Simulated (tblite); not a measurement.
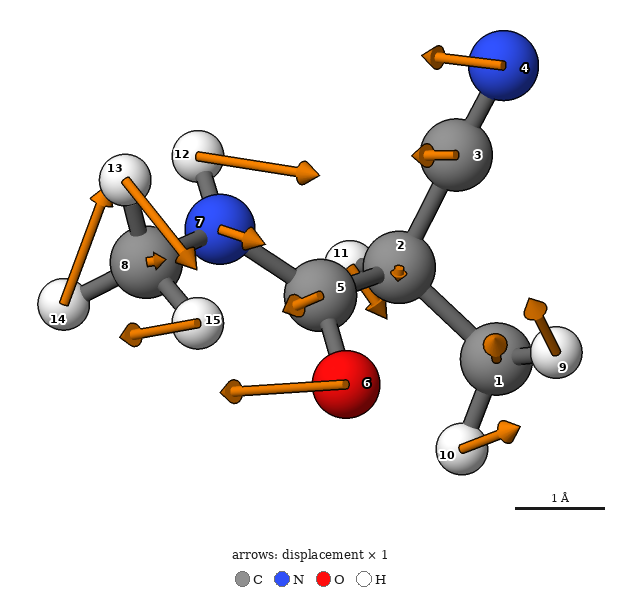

A relaxation of C₅H₇N₂O (multiplicity 2). The starting structure is drawn; orange arrows show the displacements, at their true length. The two geometries are superimposed by the best rigid fit.

Style: ball-and-stick. Shown at a tilt.

All numbers below come from tblite 0.8.0, GFN2-xTB geometry optimisation, gas phase. 

Q: Describe the change and its energy.

A: The atom that moves furthest after the best rigid fit is O6 (2.08 Å). By element the largest moves are O 2.08 Å, H 1.74 Å, N 1.18 Å, C 0.74 Å. Some distances before and after: C2–C5 1.474 → 1.573 Å, C5–N7 1.413 → 1.341 Å, C5–O6 1.277 → 1.205 Å, C1–C2 1.517 → 1.469 Å. Among the angles between lasting bonds that change: C2–C5–N7 125.0° → 113.2°, O6–C5–N7 117.0° → 125.8°, C2–C1–H9 111.7° → 120.2°. Among other motions, groups turn about C2–C5 by about 105°. Over 211 geometry steps the energy falls by 21.8 kcal/mol. Cost: 0.98 s on 1 thread of Arm Neoverse V2, with other jobs on the host.
